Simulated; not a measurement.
# ScCuO2: Wannier-function calculation (part 1 of 2)

System: ScCuO2 (R-3m, 4 atoms in the cell).
Method: maximally localised Wannier functions of HSE06 bands, plane waves, PAW, no spin polarisation (unnamed code).

The structure was built on a prototype by a generator; it need not be a known phase. The geometry comes from this level: r2SCAN. It belongs to a series of runs on one base structure; here: metal d.

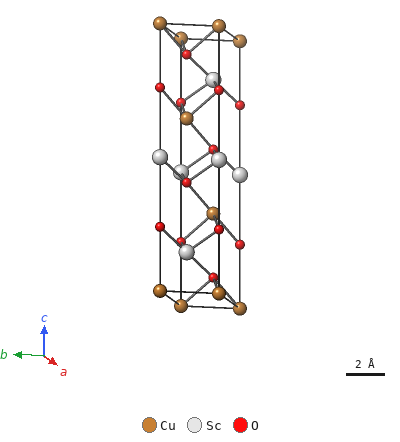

**Figure 1.** The input geometry (ball-and-stick view of the cell 3 times as large as that of the calculation, set on its symmetry axes, seen at an oblique angle). An atom can appear more than once, as a periodic image. Near neighbours in the periodic cell (some may lie outside the picture): Cu has 6 O at 2.30 Å; Sc has 6 O at 2.13 Å; O has 3 Cu at 2.30 Å and 3 Sc at 2.13 Å.

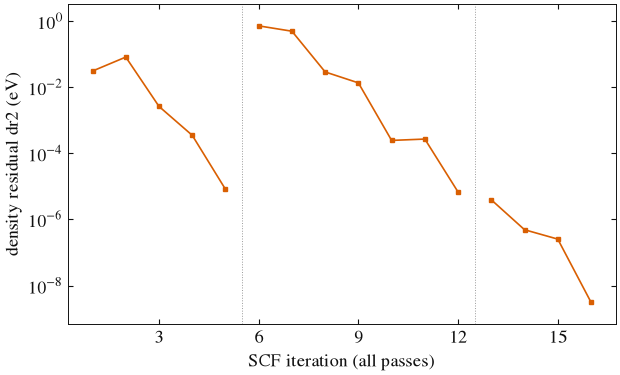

**Figure 2.** Convergence of the self-consistent field: density residual dr2 against the SCF iteration. The run starts with a semilocal functional; after that each stretch between dotted lines is one SCF of the hybrid functional between two exact rebuilds of the exchange operator by the outer loop. Early passes are stopped at a loose threshold. The passes take 5, 7 and 4 iterations.

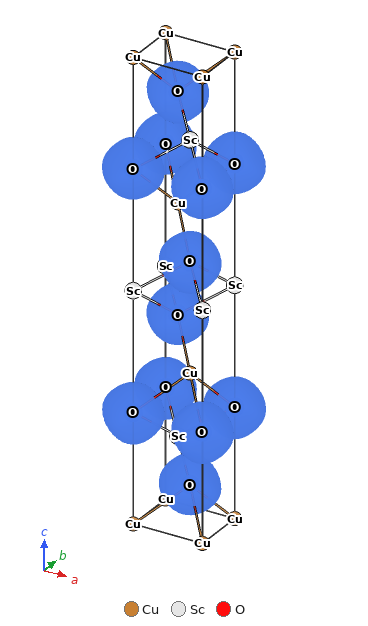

**Figure 3.** Isosurface of the ELF at 0.6 (blue), seen slightly off an axis. Only the valence region is drawn (cores and ρ < 0.01 e/Å³ removed). Sticks mark near contacts. The outline is the cell set on symmetry axes. Values along the shortest contacts: Sc–O (2.13 Å): the ELF is about 0.15 at the midpoint. Core electrons are frozen (PAW), so the fields are smoothed inside the atomic spheres.

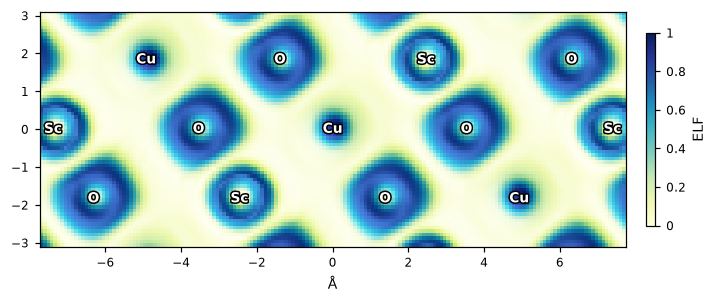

**Figure 4.** Electron localisation function on the (110) plane of the conventional cell. Atoms in the plane: Cu, Sc and O. Sc–O (2.13 Å): the ELF is about 0.15 at the midpoint. Cu–O (2.30 Å): the ELF peaks at about 0.80 in the valence shell of O, 0.6 Å from its nucleus, and drops to about 0.05 between the two atoms (ionic bonding with no shared pair). The strong features right at Cu and Sc lie inside the PAW spheres (semicore, d or f shells) and say nothing about bonding.

The input and output of the run follow.

## Input
```yaml
crystal:
  lattice:
    - [1.5884614385, 0.9170986391, 4.9248750173]
    - [-1.5884614385, 0.9170986391, 4.9248750173]
    - [0.0, -1.8341972782, 4.9248750173]
  atoms:
    - { symbol: Cu, position: [1.0, 0.0, 0.0] }
    - { symbol: Sc, position: [0.5, 0.5, 0.5] }
    - { symbol: O, position: [0.2393922638, 0.2393922638, 0.2393922638] }
    - { symbol: O, position: [0.7606077362, 0.7606077362, 0.7606077362] }
kpoints:
  mp_grid: { grid: [6, 6, 6] }
  band_path:
    path:
      - [0.0, 0.0, 0.0]
      - [0.5, 0.5, 0.5]
      - [0.8102153252, 0.1897846748, 0.5]
      - [0.5, -0.1897846748, 0.1897846748]
      - [0.5, 0.0, 0.0]
      - [0.3448923374, -0.3448923374, 0.0]
      - [0.6551076626, 0.0, 0.3448923374]
      - [0.5, 0.0, 0.5]
      - [-0.052083, 0.255208, 0.255208]
    npoints: 1
hamiltonian:
  xc: hse06
scf:
  occupations: { method: fixed }
  n_extra_bands: 6
output:
  forces: false
  stress: false
  eigenvalues: true
  wannier:
    kmesh: [6, 6, 6]
    projections: [{ species: Cu, l: d, shell: 3 }, { species: Sc, l: d, shell: 3 }]
    minimise: true
    write_hr: true
    conv_tol: 1.0e-08
    max_iter: 3000
  write_density: true
  write_potential: true
  elf: true
  volumetric_format: npy
```

## File wannier.win
```
! dft wannier90 interface
! projections by site (counted from 0) and shell: 0 3D, 1 3D
! states of the run's bands (counted from 1): 17-21, combinations of 22-28
! their least projectability: 0.4480
num_bands = 10
num_wann  = 10
num_iter  = 2000
conv_tol = 1e-8
conv_window = 5
guiding_centres = true
write_hr = true

begin unit_cell_cart
Ang
       1.5884614384867366       0.9170986391076577             4.9248750173
      -1.5884614384867366       0.9170986391076577             4.9248750173
                      0.0      -1.8341972782153153             4.9248750173
end unit_cell_cart

begin atoms_frac
Cu                       1.0                      0.0                      0.0
Sc                       0.5                      0.5                      0.5
O               0.2393922638             0.2393922638             0.2393922638
O               0.7606077362             0.7606077362             0.7606077362
end atoms_frac

mp_grid = 6 6 6
```

Launch command:
```bash
dft run input.yaml --threads 4 --pin off --max-ram 3686MiB --backend cpu --events-out ev --progress --plain --runs-dir out
```

## Output
```
basis.fft_grid_basis auto: the FFT boxes are laid along the combinations [[1, -1, 0], [0, 1, 0], [0, -1, 1]] of the cell's own vectors, 3.177, 5.255 and 3.177 Å long. The dense box has 24×36×24 points. Along the cell's own vectors, as sized, it would have 36×36×36, 2.25 times as many. Of the 12 symmetry operations that the crystal satisfies within crystal.symmetry.tolerance (time reversal apart; of a slab, those that keep its plane) the dense box along the cell's own vectors carries 12, and the one as laid loses 8 of those. basis.fft_grid_basis: typed keeps the cell's own vectors: state it where this run's energies or levels are differenced outside the engine with another run's, or held beside a run that keeps those vectors. Those combinations have planes normal to reciprocal vector 3, as the cell's own vectors have. Each planar average written beside output.write_density, output.write_potential has a row for each plane of the box: 24. The volumetric files lie along those combinations, not along the cell's own vectors: a cube or XSF file states them, and fields.json those of NumPy files.
scf.n_extra_bands = 6 over 21 filled bands (N_el = 42.0): the run solves 27 bands
Engine: dft, aarch64-unknown-linux-gnu
Pseudopotentials: kind: paw
Pseudopotential: Cu, paw, valence charge 19, recommended cutoff 420 eV (normal), Cu.paw
Pseudopotential: Sc, paw, valence charge 11, recommended cutoff 420 eV (normal), Sc.paw
Pseudopotential: O, paw, valence charge 6, recommended cutoff 420 eV (normal), O.paw
Functional definition: HSE06
  parameter a = 0.25
  parameter omega = 0.11/bohr
  exchange = pbe_x - a*pbe_x_sr(omega) + a*exact_x_sr(omega)
  correlation = pbe_c
davidson cushion auto → on  (no smearing: the cushion is to keep the highest requested band from converging to the state above it; pin scf.eigensolver.cushion to override)
Crystal: 4 atoms, lattice volume = 43.047 Å³
Basis set: ecut = 420 eV, 845 PW (Γ), FFT grids on a1−a2, a2, −a2+a3
Bands: 27, of which v1, the nominal top of the filled ones, is band 21 counted from 1 (20 counted from 0)
Symmetry: 12 space group operations
Space group: R-3m (ITA 166), of the structure as read, at distance tolerance 3.5e-5 Å
k-points: 32 of 216
Non-local potential: Cu, projectors of the file, l = 0: 3, l = 1: 2, l = 2: 3, l = 3: 1
Non-local potential: Sc, projectors of the file, l = 0: 3, l = 1: 2, l = 2: 3, l = 3: 1
Non-local potential: O, projectors of the file, l = 0: 2, l = 1: 2, l = 2: 1
PAW form: soft (Blöchl's): semilocal exchange-correlation on the pseudo side does not see the compensation charge
PAW frozen core: Cu, regenerated for the run's functional, and the local potential with it (the file was generated under x = pbe(κ = 0.804, μ = 0.2195149727645171), c = pbe(β = 0.06672455060314922))
PAW frozen core: Sc, regenerated for the run's functional, and the local potential with it (the file was generated under x = pbe(κ = 0.804, μ = 0.2195149727645171), c = pbe(β = 0.06672455060314922))
PAW frozen core: O, regenerated for the run's functional, and the local potential with it (the file was generated under x = pbe(κ = 0.804, μ = 0.2195149727645171), c = pbe(β = 0.06672455060314922))
PAW one-centre angular grid: Cu, 590 points (default); XC on 64 Gauss nodes
PAW one-centre angular grid: Sc, 590 points (default); XC on 64 Gauss nodes
PAW one-centre angular grid: O, 110 points (default); XC on 96 Gauss nodes
Initial density: superposition of atomic densities (neutral atoms: chi_scale 0, normalization atom), corrected by the library's trained network
Initial wavefunctions: pseudopotential atomic-orbital guess
Functional: x = pbe(κ = 0.804, μ = 0.2195149727645171), c = pbe(β = 0.06672455060314922), warm-up for x = pbe(κ = 0.804, μ = 0.2195149727645171) + 0.25 (exact − pbe) at short range (hse, ω = 0.20786987370883472 Å⁻¹), c = pbe(β = 0.06672455060314922); HSE06 as pw.x's `hse` composes it (authors' and Libxc's form: `xc: wpbeh`)
SCF iter   1: F=—  HF=-9899.172962 eV  |F-HF|=—  |Δ(HF+E_count)|=         —  Δρ=8.82e-3  dr2=3.06e-2  ethr=1.77e-3  ⟨swp⟩=5.3  Hψ=3524  notcnv=0
preconditioner: auto → none  [insulator: Δε(μ)=1.054 eV  Ē_g=13.638 eV  n_scr=16 (ndim 8)  ℏωp=32.0 eV  f_vac=0.000]
SCF iter   2: F=—  HF=-9899.182658 eV  |F-HF|=—  |Δ(HF+E_count)|=   9.70e-3  Δρ=1.50e-2  dr2=8.08e-2  ethr=7.30e-5  ⟨swp⟩=4.0  Hψ=2515  notcnv=0
iter 3 solved again at ethr=6.20e-6 eV; its pass at ethr=7.30e-5 eV (dr2=2.60e-3 eV) is discarded
SCF iter   3: F=—  HF=-9899.167497 eV  |F-HF|=—  |Δ(HF+E_count)|=   1.52e-2  Δρ=2.91e-3  dr2=2.60e-3  ethr=6.20e-6  ⟨swp⟩=2.0  Hψ=4115  notcnv=0
SCF iter   4: F=—  HF=-9899.167096 eV  |F-HF|=—  |Δ(HF+E_count)|=   4.01e-4  Δρ=8.91e-4  dr2=3.48e-4  ethr=6.18e-6  ⟨swp⟩=3.0  Hψ=2067  notcnv=0
SCF iter   5: F=-9899.167016 eV  HF=-9899.167019 eV  |F-HF|=3.03e-6  |Δ(HF+E_count)|=   7.71e-5  Δρ=2.00e-4  dr2=8.12e-6  ethr=8.28e-7  ⟨swp⟩=3.0  Hψ=2192  notcnv=0
SCF 1 stopped early in 5 iterations: F = -9899.167016 eV  dr2 = 8.12e-6
  greatest PAW one-centre occupation: 1.000 electrons in one spin orbital (limit 2), on the Cu atom at site 0 (counted from 0), in its partial waves of l = 0
Initial density: handed on by an earlier stage of this run
Initial wavefunctions: those handed on with the density
Functional: x = pbe(κ = 0.804, μ = 0.2195149727645171) + 0.25 (exact − pbe) at short range (hse, ω = 0.20786987370883472 Å⁻¹), c = pbe(β = 0.06672455060314922); HSE06 as pw.x's `hse` composes it (authors' and Libxc's form: `xc: wpbeh`)
Exchange kernel: α = 0.2500, screened, ω = 0.2079 Å⁻¹, Wigner–Seitz truncation, v(0) = 1044.4441 eV·Å³, q-mesh 6×6×6, nearest image of the exchange supercell L = 19.06 Å, pair-density grid 20×36×20, without the augmentation charges, whose exchange is taken in its separable form by FFT convolution over the k-point mesh (the finest that the files' search goes to), smooth part of the exact exchange by density-matrix convolution
Frozen-core exchange: fock
SCF iter   1: F=—  HF=-9898.703433 eV  |F-HF|=—  |Δ(HF+E_count)|=         —  Δρ=4.23e-2  dr2=7.10e-1  ethr=1.93e-7  ⟨swp⟩=7.7  Hψ=5023  notcnv=0
preconditioner: auto → none  [insulator: Δε(μ)=3.483 eV  Ē_g=16.719 eV  n_scr=16 (ndim 8)  ℏωp=32.0 eV  f_vac=0.000]
SCF iter   2: F=—  HF=-9898.661160 eV  |F-HF|=—  |Δ(HF+E_count)|=   4.23e-2  Δρ=3.60e-2  dr2=4.89e-1  ethr=1.93e-7  ⟨swp⟩=6.3  Hψ=4632  notcnv=0
SCF iter   3: F=—  HF=-9898.531800 eV  |F-HF|=—  |Δ(HF+E_count)|=   1.29e-1  Δρ=9.39e-3  dr2=2.87e-2  ethr=1.93e-7  ⟨swp⟩=6.0  Hψ=4220  notcnv=0
SCF iter   4: F=—  HF=-9898.559477 eV  |F-HF|=—  |Δ(HF+E_count)|=   2.77e-2  Δρ=5.50e-3  dr2=1.34e-2  ethr=1.93e-7  ⟨swp⟩=4.0  Hψ=3550  notcnv=0
SCF iter   5: F=—  HF=-9898.556310 eV  |F-HF|=—  |Δ(HF+E_count)|=   3.17e-3  Δρ=7.34e-4  dr2=2.44e-4  ethr=1.93e-7  ⟨swp⟩=4.7  Hψ=3466  notcnv=0
SCF iter   6: F=—  HF=-9898.556998 eV  |F-HF|=—  |Δ(HF+E_count)|=   6.88e-4  Δρ=8.29e-4  dr2=2.68e-4  ethr=1.93e-7  ⟨swp⟩=3.9  Hψ=2507  notcnv=0
SCF iter   7: F=-9898.556909 eV  HF=-9898.556911 eV  |F-HF|=1.87e-6  |Δ(HF+E_count)|=   8.67e-5  Δρ=9.14e-5  dr2=6.70e-6  ethr=1.93e-7  ⟨swp⟩=4.0  Hψ=2595  notcnv=0
SCF 2 stopped early in 7 iterations: F = -9898.556909 eV  dr2 = 6.70e-6
  greatest PAW one-centre occupation: 1.001 electrons in one spin orbital (limit 2), on the Cu atom at site 0 (counted from 0), in its partial waves of l = 1
hybrid outer 1: dexx = +3.376e-2 eV, tail = 1.26e-4 eV
Exchange kernel: α = 0.2500, screened, ω = 0.2079 Å⁻¹, Wigner–Seitz truncation, v(0) = 1044.4441 eV·Å³, q-mesh 6×6×6, nearest image of the exchange supercell L = 19.06 Å, pair-density grid 20×36×20, without the augmentation charges, whose exchange is taken in its separable form by FFT convolution over the k-point mesh (the finest that the files' search goes to), smooth part of the exact exchange by density-matrix convolution
Frozen-core exchange: fock
```

Time and hardware: the unnamed-code run behind this (4 atoms in its input) took 7.3 min of wall time on 4 threads of Arm Neoverse V1, with a peak memory of 2.2 GiB. The host was shared, and the unnamed code was a development build.
